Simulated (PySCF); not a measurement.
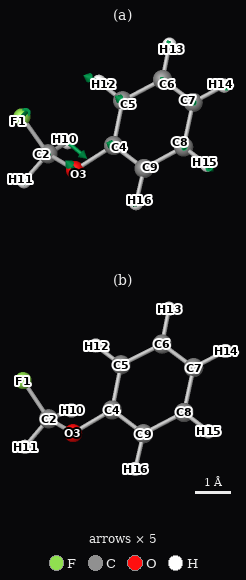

The structure of C7H7FO before (top) and after (bottom) a relaxation, at one scale. The green arrows give the displacements, 5 times their true length.

A ball-and-stick model, seen at a tilt.

The start comes from GFN2-xTB.

Method: PBE0-D3(BJ)/def2-SVP geometry optimisation, gas phase in PySCF. 

Question: Summarise the run.

Answer: The largest move after the best rigid fit is that of H10, 0.15 Å. Largest moves by element: H 0.15 Å, F 0.15 Å, O 0.11 Å, C 0.07 Å. Among the contacts that change: O3–C4 1.384 → 1.366 Å, C5–H12 1.079 → 1.090 Å, C4–C5 1.387 → 1.397 Å, C6–C7 1.382 → 1.392 Å. Bond angles that change, for instance: O3–C2–H10 113.4° → 111.3°. Over 7 geometry steps the energy falls by 0.051 eV. Largest force component: 0.72 eV/Å at the start, 0.014 eV/Å at the end. The run took of the order of 80 core-seconds on a shared host.
